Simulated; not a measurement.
# Molecular dynamics, with input and output: SiPH7O2 (part 1 of 3)

- system: SiPH7O2
- method: RKS PBE-D4/cc-pVDZ

It belongs to a series of runs on one base structure; here: dynamics from the highest image of the converged band. Figures and captions count atoms from 1; the log counts them from 0 in places.

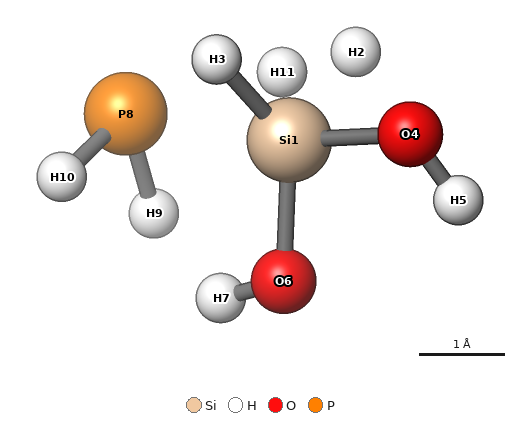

*The starting structure (ball-and-stick view, seen at a tilt; atoms are numbered from 1 in the order of the input).*

Bond lengths as drawn: H–O 0.98 Å, H–P 1.45 Å, H–Si 1.49 Å and O–Si 1.70 Å.

### Input file
```yaml
crystal:
  periodic: [false, false, false]
  atoms:
    - { symbol: Si, position_ang: [0.089935, -0.107506, -0.03258] }
    - { symbol: H, position_ang: [0.007113, 0.285921, 1.69713] }
    - { symbol: H, position_ang: [1.447748, 0.381718, -0.417238] }
    - { symbol: O, position_ang: [-0.850531, 1.278324, -0.326406] }
    - { symbol: H, position_ang: [-1.799534, 1.066914, -0.436107] }
    - { symbol: O, position_ang: [-0.954244, -1.278374, -0.675509] }
    - { symbol: H, position_ang: [-0.586243, -2.169377, -0.499039] }
    - { symbol: P, position_ang: [1.539365, -2.114868, 1.103886] }
    - { symbol: H, position_ang: [0.439593, -3.051719, 1.235881] }
    - { symbol: H, position_ang: [1.762381, -2.440806, -0.287782] }
    - { symbol: H, position_ang: [0.482718, -0.548126, 1.595164] }
basis:
  gaussian: { orbitals: cc-pVDZ }
hamiltonian:
  xc: pbe
  dispersion: d4
md:
  timestep: 0.5
  n_steps: 200
  ensemble: nve
  temperature: 300.0
  initial_velocities: maxwell_boltzmann
  seed: 3399
```

Machine: 2 threads of Arm Neoverse V2, 24 GiB of memory available, shared host.

Run as:
```bash
dft run input.yaml --threads 2 --pin off --max-ram 3072MiB --backend cpu --events-out ev --progress --plain --runs-dir out
```

### Output
```
Engine: dft, aarch64-unknown-linux-gnu
Functional definition: PBE
  parameter kappa = 0.804
  parameter beta = 0.06672455060314922
  exchange = pbe_x(kappa = kappa, mu = beta*pi^2/3)
  correlation = pbe_c(beta = beta)
1176 factors; their error is unknown
mean field evaluation 1: about -21351.6824 eV, gradient 7.2e1 eV
mean field evaluation 2: about -21297.1267 eV, gradient 1.7e2 eV
mean field evaluation 4: about -21360.2975 eV, gradient 1.2e1 eV
mean field evaluation 8: about -21360.7826 eV, gradient 2.3e-1 eV
mean field evaluation 16: about -21360.7374 eV, gradient 2.0e-4 eV
mean field -21360.73744958 eV, -784.9926224443 hartree, gradient 5.8e-5 eV, S^2 0.000000; 0 other end points of the search recorded, 0 dependent functions left out
the calculation of the forces begins
reference -21360.73748485 eV, -784.9926237402 hartree; 26, 26 occupied and 73, 73 virtual orbitals, 1176 factors
md step     0: t =     0.00 fs  T =   300.0 K  F+E_penalty+E_count = -21360.97010708 eV  E_kin = 0.349002 eV  conserved = -21360.62110508 eV  (28 SCF iters)
these checks for a lower state are left out or cut short: starts, cluster_reference, orbital_swaps, neighbouring_geometries, increment
1176 factors; their error is unknown
mean field -21360.73390869 eV, -784.9924923190 hartree, gradient 1.6e-5 eV, S^2 0.000000; 0 other end points of the search recorded, 0 dependent functions left out
the calculation of the forces begins
reference -21360.73394397 eV, -784.9924936154 hartree; 26, 26 occupied and 73, 73 virtual orbitals, 1176 factors
md step     1: t =     0.50 fs  T =   296.7 K  F+E_penalty+E_count = -21360.96619481 eV  E_kin = 0.345188 eV  conserved = -21360.62100717 eV  (30 SCF iters, 3 dispersion substeps)
[... from here on the SCF iterations and repeated set-up lines of each step are left out, up to the last step ...]
md step     2: t =     1.00 fs  T =   287.8 K  F+E_penalty+E_count = -21360.95558201 eV  E_kin = 0.334769 eV  conserved = -21360.62081281 eV  (30 SCF iters, 3 dispersion substeps)
md step     3: t =     1.50 fs  T =   275.6 K  F+E_penalty+E_count = -21360.94120207 eV  E_kin = 0.320605 eV  conserved = -21360.62059717 eV  (30 SCF iters, 3 dispersion substeps)
md step     4: t =     2.00 fs  T =   263.0 K  F+E_penalty+E_count = -21360.92637683 eV  E_kin = 0.305952 eV  conserved = -21360.62042529 eV  (30 SCF iters, 3 dispersion substeps)
md step     5: t =     2.50 fs  T =   252.2 K  F+E_penalty+E_count = -21360.91378098 eV  E_kin = 0.293442 eV  conserved = -21360.62033883 eV  (30 SCF iters, 3 dispersion substeps)
md step     6: t =     3.00 fs  T =   244.5 K  F+E_penalty+E_count = -21360.90476584 eV  E_kin = 0.284413 eV  conserved = -21360.62035275 eV  (30 SCF iters, 3 dispersion substeps)
md step     7: t =     3.50 fs  T =   239.5 K  F+E_penalty+E_count = -21360.89911507 eV  E_kin = 0.278661 eV  conserved = -21360.62045433 eV  (30 SCF iters, 3 dispersion substeps)
md step     8: t =     4.00 fs  T =   236.1 K  F+E_penalty+E_count = -21360.89525878 eV  E_kin = 0.274657 eV  conserved = -21360.62060190 eV  (30 SCF iters, 3 dispersion substeps)
md step     9: t =     4.50 fs  T =   232.3 K  F+E_penalty+E_count = -21360.89095206 eV  E_kin = 0.270223 eV  conserved = -21360.62072866 eV  (30 SCF iters, 3 dispersion substeps)
md step    10: t =     5.00 fs  T =   226.6 K  F+E_penalty+E_count = -21360.88433007 eV  E_kin = 0.263570 eV  conserved = -21360.62076047 eV  (30 SCF iters, 3 dispersion substeps)
md step    11: t =     5.50 fs  T =   218.7 K  F+E_penalty+E_count = -21360.87503736 eV  E_kin = 0.254385 eV  conserved = -21360.62065220 eV  (30 SCF iters, 3 dispersion substeps)
md step    12: t =     6.00 fs  T =   210.1 K  F+E_penalty+E_count = -21360.86486722 eV  E_kin = 0.244439 eV  conserved = -21360.62042868 eV  (31 SCF iters, 3 dispersion substeps)
md step    13: t =     6.50 fs  T =   203.8 K  F+E_penalty+E_count = -21360.85731866 eV  E_kin = 0.237125 eV  conserved = -21360.62019414 eV  (30 SCF iters, 3 dispersion substeps)
md step    14: t =     7.00 fs  T =   202.8 K  F+E_penalty+E_count = -21360.85599600 eV  E_kin = 0.235921 eV  conserved = -21360.62007495 eV  (30 SCF iters, 3 dispersion substeps)
md step    15: t =     7.50 fs  T =   208.5 K  F+E_penalty+E_count = -21360.86271966 eV  E_kin = 0.242593 eV  conserved = -21360.62012671 eV  (29 SCF iters, 3 dispersion substeps)
md step    16: t =     8.00 fs  T =   220.4 K  F+E_penalty+E_count = -21360.87670464 eV  E_kin = 0.256415 eV  conserved = -21360.62028975 eV  (29 SCF iters, 3 dispersion substeps)
md step    17: t =     8.50 fs  T =   236.4 K  F+E_penalty+E_count = -21360.89545460 eV  E_kin = 0.275017 eV  conserved = -21360.62043748 eV  (30 SCF iters, 3 dispersion substeps)
md step    18: t =     9.00 fs  T =   254.6 K  F+E_penalty+E_count = -21360.91666483 eV  E_kin = 0.296194 eV  conserved = -21360.62047041 eV  (30 SCF iters, 3 dispersion substeps)
md step    19: t =     9.50 fs  T =   274.6 K  F+E_penalty+E_count = -21360.93976685 eV  E_kin = 0.319397 eV  conserved = -21360.62037019 eV  (30 SCF iters, 3 dispersion substeps)
md step    20: t =    10.00 fs  T =   297.5 K  F+E_penalty+E_count = -21360.96627954 eV  E_kin = 0.346090 eV  conserved = -21360.62018947 eV  (30 SCF iters, 3 dispersion substeps)
md step    21: t =    10.50 fs  T =   325.8 K  F+E_penalty+E_count = -21360.99905958 eV  E_kin = 0.379047 eV  conserved = -21360.62001242 eV  (30 SCF iters, 3 dispersion substeps)
md step    22: t =    11.00 fs  T =   362.0 K  F+E_penalty+E_count = -21361.04102913 eV  E_kin = 0.421110 eV  conserved = -21360.61991958 eV  (30 SCF iters, 3 dispersion substeps)
md step    23: t =    11.50 fs  T =   407.4 K  F+E_penalty+E_count = -21361.09391779 eV  E_kin = 0.473944 eV  conserved = -21360.61997360 eV  (30 SCF iters, 3 dispersion substeps)
md step    24: t =    12.00 fs  T =   461.7 K  F+E_penalty+E_count = -21361.15729611 eV  E_kin = 0.537084 eV  conserved = -21360.62021198 eV  (30 SCF iters, 3 dispersion substeps)
md step    25: t =    12.50 fs  T =   522.1 K  F+E_penalty+E_count = -21361.22802337 eV  E_kin = 0.607381 eV  conserved = -21360.62064260 eV  (30 SCF iters, 3 dispersion substeps)
md step    26: t =    13.00 fs  T =   583.6 K  F+E_penalty+E_count = -21361.30020290 eV  E_kin = 0.678971 eV  conserved = -21360.62123157 eV  (30 SCF iters, 3 dispersion substeps)
md step    27: t =    13.50 fs  T =   639.5 K  F+E_penalty+E_count = -21361.36581685 eV  E_kin = 0.743929 eV  conserved = -21360.62188753 eV  (29 SCF iters, 3 dispersion substeps)
md step    28: t =    14.00 fs  T =   682.3 K  F+E_penalty+E_count = -21361.41625062 eV  E_kin = 0.793801 eV  conserved = -21360.62244935 eV  (30 SCF iters, 3 dispersion substeps)
md step    29: t =    14.50 fs  T =   706.6 K  F+E_penalty+E_count = -21361.44478053 eV  E_kin = 0.822067 eV  conserved = -21360.62271322 eV  (29 SCF iters, 3 dispersion substeps)
md step    30: t =    15.00 fs  T =   710.9 K  F+E_penalty+E_count = -21361.44956902 eV  E_kin = 0.827062 eV  conserved = -21360.62250661 eV  (29 SCF iters, 3 dispersion substeps)
md step    31: t =    15.50 fs  T =   699.9 K  F+E_penalty+E_count = -21361.43600099 eV  E_kin = 0.814200 eV  conserved = -21360.62180062 eV  (28 SCF iters, 3 dispersion substeps)
md step    32: t =    16.00 fs  T =   684.2 K  F+E_penalty+E_count = -21361.41673715 eV  E_kin = 0.795941 eV  conserved = -21360.62079642 eV  (28 SCF iters, 3 dispersion substeps)
md step    33: t =    16.50 fs  T =   677.7 K  F+E_penalty+E_count = -21361.40835112 eV  E_kin = 0.788453 eV  conserved = -21360.61989832 eV  (28 SCF iters, 3 dispersion substeps)
md step    34: t =    17.00 fs  T =   692.5 K  F+E_penalty+E_count = -21361.42513633 eV  E_kin = 0.805606 eV  conserved = -21360.61953056 eV  (27 SCF iters, 3 dispersion substeps)
md step    35: t =    17.50 fs  T =   733.2 K  F+E_penalty+E_count = -21361.47285732 eV  E_kin = 0.852976 eV  conserved = -21360.61988131 eV  (27 SCF iters, 3 dispersion substeps)
md step    36: t =    18.00 fs  T =   795.4 K  F+E_penalty+E_count = -21361.54610245 eV  E_kin = 0.925334 eV  conserved = -21360.62076830 eV  (27 SCF iters, 3 dispersion substeps)
md step    37: t =    18.50 fs  T =   867.6 K  F+E_penalty+E_count = -21361.63104986 eV  E_kin = 1.009285 eV  conserved = -21360.62176528 eV  (27 SCF iters, 3 dispersion substeps)
md step    38: t =    19.00 fs  T =   936.4 K  F+E_penalty+E_count = -21361.71181691 eV  E_kin = 1.089335 eV  conserved = -21360.62248167 eV  (28 SCF iters, 3 dispersion substeps)
md step    39: t =    19.50 fs  T =   991.6 K  F+E_penalty+E_count = -21361.77638371 eV  E_kin = 1.153625 eV  conserved = -21360.62275858 eV  (28 SCF iters, 3 dispersion substeps)
md step    40: t =    20.00 fs  T =  1028.5 K  F+E_penalty+E_count = -21361.81920500 eV  E_kin = 1.196539 eV  conserved = -21360.62266570 eV  (29 SCF iters, 3 dispersion substeps)
md step    41: t =    20.50 fs  T =  1047.0 K  F+E_penalty+E_count = -21361.84042060 eV  E_kin = 1.218042 eV  conserved = -21360.62237810 eV  (29 SCF iters, 3 dispersion substeps)
md step    42: t =    21.00 fs  T =  1049.8 K  F+E_penalty+E_count = -21361.84337133 eV  E_kin = 1.221311 eV  conserved = -21360.62206002 eV  (28 SCF iters, 3 dispersion substeps)
md step    43: t =    21.50 fs  T =  1040.4 K  F+E_penalty+E_count = -21361.83216282 eV  E_kin = 1.210358 eV  conserved = -21360.62180524 eV  (29 SCF iters, 3 dispersion substeps)
md step    44: t =    22.00 fs  T =  1021.7 K  F+E_penalty+E_count = -21361.81022770 eV  E_kin = 1.188601 eV  conserved = -21360.62162682 eV  (29 SCF iters, 3 dispersion substeps)
md step    45: t =    22.50 fs  T =   995.9 K  F+E_penalty+E_count = -21361.78009593 eV  E_kin = 1.158621 eV  conserved = -21360.62147456 eV  (28 SCF iters, 3 dispersion substeps)
md step    46: t =    23.00 fs  T =   965.2 K  F+E_penalty+E_count = -21361.74413023 eV  E_kin = 1.122862 eV  conserved = -21360.62126809 eV  (29 SCF iters, 3 dispersion substeps)
md step    47: t =    23.50 fs  T =   932.4 K  F+E_penalty+E_count = -21361.70568203 eV  E_kin = 1.084730 eV  conserved = -21360.62095182 eV  (29 SCF iters, 3 dispersion substeps)
md step    48: t =    24.00 fs  T =   902.0 K  F+E_penalty+E_count = -21361.66983708 eV  E_kin = 1.049287 eV  conserved = -21360.62054972 eV  (29 SCF iters, 3 dispersion substeps)
md step    49: t =    24.50 fs  T =   879.1 K  F+E_penalty+E_count = -21361.64292953 eV  E_kin = 1.022746 eV  conserved = -21360.62018343 eV  (29 SCF iters, 3 dispersion substeps)
md step    50: t =    25.00 fs  T =   868.7 K  F+E_penalty+E_count = -21361.63064700 eV  E_kin = 1.010643 eV  conserved = -21360.62000398 eV  (29 SCF iters, 3 dispersion substeps)
md step    51: t =    25.50 fs  T =   873.1 K  F+E_penalty+E_count = -21361.63576050 eV  E_kin = 1.015683 eV  conserved = -21360.62007733 eV  (29 SCF iters, 3 dispersion substeps)
md step    52: t =    26.00 fs  T =   891.2 K  F+E_penalty+E_count = -21361.65714237 eV  E_kin = 1.036810 eV  conserved = -21360.62033238 eV  (27 SCF iters, 3 dispersion substeps)
md step    53: t =    26.50 fs  T =   919.9 K  F+E_penalty+E_count = -21361.69082505 eV  E_kin = 1.070199 eV  conserved = -21360.62062646 eV  (28 SCF iters, 3 dispersion substeps)
md step    54: t =    27.00 fs  T =   955.3 K  F+E_penalty+E_count = -21361.73215556 eV  E_kin = 1.111297 eV  conserved = -21360.62085810 eV  (29 SCF iters, 3 dispersion substeps)
md step    55: t =    27.50 fs  T =   994.0 K  F+E_penalty+E_count = -21361.77739780 eV  E_kin = 1.156377 eV  conserved = -21360.62102091 eV  (29 SCF iters, 3 dispersion substeps)
md step    56: t =    28.00 fs  T =  1033.9 K  F+E_penalty+E_count = -21361.82395163 eV  E_kin = 1.202779 eV  conserved = -21360.62117241 eV  (29 SCF iters, 3 dispersion substeps)
md step    57: t =    28.50 fs  T =  1073.0 K  F+E_penalty+E_count = -21361.86958365 eV  E_kin = 1.248217 eV  conserved = -21360.62136627 eV  (29 SCF iters, 3 dispersion substeps)
md step    58: t =    29.00 fs  T =  1108.9 K  F+E_penalty+E_count = -21361.91163322 eV  E_kin = 1.290027 eV  conserved = -21360.62160625 eV  (28 SCF iters, 3 dispersion substeps)
md step    59: t =    29.50 fs  T =  1139.1 K  F+E_penalty+E_count = -21361.94694188 eV  E_kin = 1.325114 eV  conserved = -21360.62182795 eV  (27 SCF iters, 3 dispersion substeps)
md step    60: t =    30.00 fs  T =  1161.2 K  F+E_penalty+E_count = -21361.97275162 eV  E_kin = 1.350825 eV  conserved = -21360.62192646 eV  (27 SCF iters, 3 dispersion substeps)
md step    61: t =    30.50 fs  T =  1174.5 K  F+E_penalty+E_count = -21361.98820438 eV  E_kin = 1.366393 eV  conserved = -21360.62181127 eV  (27 SCF iters, 3 dispersion substeps)
md step    62: t =    31.00 fs  T =  1181.2 K  F+E_penalty+E_count = -21361.99560895 eV  E_kin = 1.374135 eV  conserved = -21360.62147379 eV  (29 SCF iters, 3 dispersion substeps)
md step    63: t =    31.50 fs  T =  1185.8 K  F+E_penalty+E_count = -21362.00050431 eV  E_kin = 1.379482 eV  conserved = -21360.62102183 eV  (28 SCF iters, 3 dispersion substeps)
md step    64: t =    32.00 fs  T =  1194.3 K  F+E_penalty+E_count = -21362.01006511 eV  E_kin = 1.389432 eV  conserved = -21360.62063296 eV  (28 SCF iters, 3 dispersion substeps)
md step    65: t =    32.50 fs  T =  1212.1 K  F+E_penalty+E_count = -21362.03049727 eV  E_kin = 1.410044 eV  conserved = -21360.62045355 eV  (28 SCF iters, 3 dispersion substeps)
md step    66: t =    33.00 fs  T =  1241.5 K  F+E_penalty+E_count = -21362.06484606 eV  E_kin = 1.444322 eV  conserved = -21360.62052455 eV  (27 SCF iters, 3 dispersion substeps)
md step    67: t =    33.50 fs  T =  1282.0 K  F+E_penalty+E_count = -21362.11225634 eV  E_kin = 1.491459 eV  conserved = -21360.62079725 eV  (27 SCF iters, 3 dispersion substeps)
md step    68: t =    34.00 fs  T =  1330.1 K  F+E_penalty+E_count = -21362.16855889 eV  E_kin = 1.547373 eV  conserved = -21360.62118636 eV  (27 SCF iters, 3 dispersion substeps)
md step    69: t =    34.50 fs  T =  1380.4 K  F+E_penalty+E_count = -21362.22750608 eV  E_kin = 1.605910 eV  conserved = -21360.62159615 eV  (27 SCF iters, 3 dispersion substeps)
md step    70: t =    35.00 fs  T =  1427.2 K  F+E_penalty+E_count = -21362.28229289 eV  E_kin = 1.660367 eV  conserved = -21360.62192551 eV  (26 SCF iters, 3 dispersion substeps)
md step    71: t =    35.50 fs  T =  1465.7 K  F+E_penalty+E_count = -21362.32721162 eV  E_kin = 1.705118 eV  conserved = -21360.62209373 eV  (27 SCF iters, 3 dispersion substeps)
md step    72: t =    36.00 fs  T =  1493.0 K  F+E_penalty+E_count = -21362.35899572 eV  E_kin = 1.736919 eV  conserved = -21360.62207659 eV  (28 SCF iters, 3 dispersion substeps)
md step    73: t =    36.50 fs  T =  1508.9 K  F+E_penalty+E_count = -21362.37731645 eV  E_kin = 1.755411 eV  conserved = -21360.62190539 eV  (27 SCF iters, 3 dispersion substeps)
md step    74: t =    37.00 fs  T =  1515.2 K  F+E_penalty+E_count = -21362.38437281 eV  E_kin = 1.762731 eV  conserved = -21360.62164224 eV  (28 SCF iters, 3 dispersion substeps)
md step    75: t =    37.50 fs  T =  1515.1 K  F+E_penalty+E_count = -21362.38394414 eV  E_kin = 1.762592 eV  conserved = -21360.62135206 eV  (27 SCF iters, 3 dispersion substeps)
md step    76: t =    38.00 fs  T =  1512.2 K  F+E_penalty+E_count = -21362.38033477 eV  E_kin = 1.759245 eV  conserved = -21360.62109014 eV  (28 SCF iters, 3 dispersion substeps)
md step    77: t =    38.50 fs  T =  1509.9 K  F+E_penalty+E_count = -21362.37745060 eV  E_kin = 1.756553 eV  conserved = -21360.62089770 eV  (28 SCF iters, 3 dispersion substeps)
md step    78: t =    39.00 fs  T =  1510.6 K  F+E_penalty+E_count = -21362.37810928 eV  E_kin = 1.757310 eV  conserved = -21360.62079924 eV  (28 SCF iters, 3 dispersion substeps)
md step    79: t =    39.50 fs  T =  1515.3 K  F+E_penalty+E_count = -21362.38364305 eV  E_kin = 1.762846 eV  conserved = -21360.62079747 eV  (29 SCF iters, 3 dispersion substeps)
md step    80: t =    40.00 fs  T =  1524.1 K  F+E_penalty+E_count = -21362.39386522 eV  E_kin = 1.772996 eV  conserved = -21360.62086924 eV  (29 SCF iters, 3 dispersion substeps)
md step    81: t =    40.50 fs  T =  1535.7 K  F+E_penalty+E_count = -21362.40745294 eV  E_kin = 1.786485 eV  conserved = -21360.62096793 eV  (28 SCF iters, 3 dispersion substeps)
md step    82: t =    41.00 fs  T =  1548.7 K  F+E_penalty+E_count = -21362.42269043 eV  E_kin = 1.801650 eV  conserved = -21360.62104023 eV  (29 SCF iters, 3 dispersion substeps)
md step    83: t =    41.50 fs  T =  1562.1 K  F+E_penalty+E_count = -21362.43829393 eV  E_kin = 1.817234 eV  conserved = -21360.62106009 eV  (28 SCF iters, 3 dispersion substeps)
md step    84: t =    42.00 fs  T =  1575.4 K  F+E_penalty+E_count = -21362.45379820 eV  E_kin = 1.832735 eV  conserved = -21360.62106366 eV  (28 SCF iters, 3 dispersion substeps)
md step    85: t =    42.50 fs  T =  1588.4 K  F+E_penalty+E_count = -21362.46901164 eV  E_kin = 1.847865 eV  conserved = -21360.62114663 eV  (29 SCF iters, 3 dispersion substeps)
```

The PBE-D4/cc-pVDZ dynamics run behind this (11 atoms in its input) took 5.2 min of wall time on 2 threads of Arm Neoverse V2. The machine was shared, so the time is rough. The program was a development build.
